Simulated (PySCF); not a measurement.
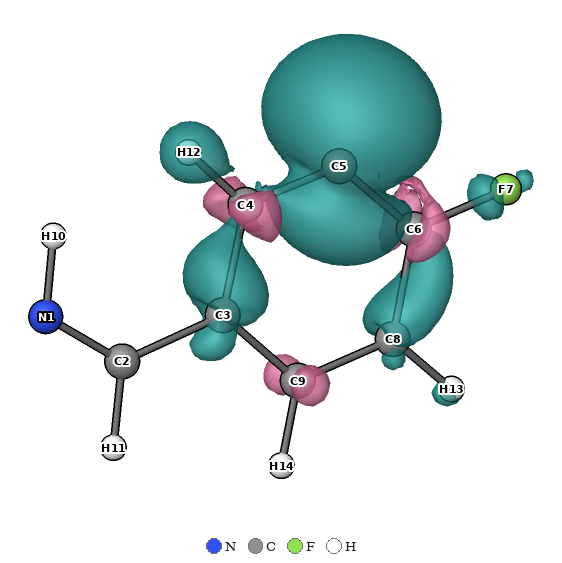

Figure. C$_{7}$H$_{5}$FN (doublet). Isosurfaces of the spin density at +0.02 (teal) and −0.02 e/Å³ (pink), seen at a tilt.

Geometry: GFN2-xTB.

These are results of UKS B3LYP, pcH-1 on C F H N, non-relativistic, mean-field spin-orbit, GIAO (PySCF), not measurements.

```xyz
14

N     2.9916   -0.2136   -0.2765
C     1.9721    0.5024   -0.1205
C     0.5575    0.1198   -0.0373
C     0.1636   -1.2261   -0.1384
C    -1.1556   -1.5263   -0.0572
C    -2.1316   -0.5843    0.1206
F    -3.4311   -0.9050    0.1977
C    -1.7627    0.7558    0.2249
C    -0.4266    1.0912    0.1440
H     2.8305   -1.2161   -0.3594
H     2.1548    1.5715   -0.0319
H     0.9062   -1.9989   -0.2787
H    -2.5319    1.4999    0.3661
H    -0.1374    2.1293    0.2242
```

Which atoms carry the spin?

The unpaired spin (1 electron) lies mostly on C5 (about 0.8), in electrons by Hirshfeld's partition.

Cost: the PySCF run behind this (14 atoms in its input) took 66 s (wall time) on one thread of Arm Neoverse V2, with a peak memory of 1 GiB. The host was shared with other jobs, which can slow a run.
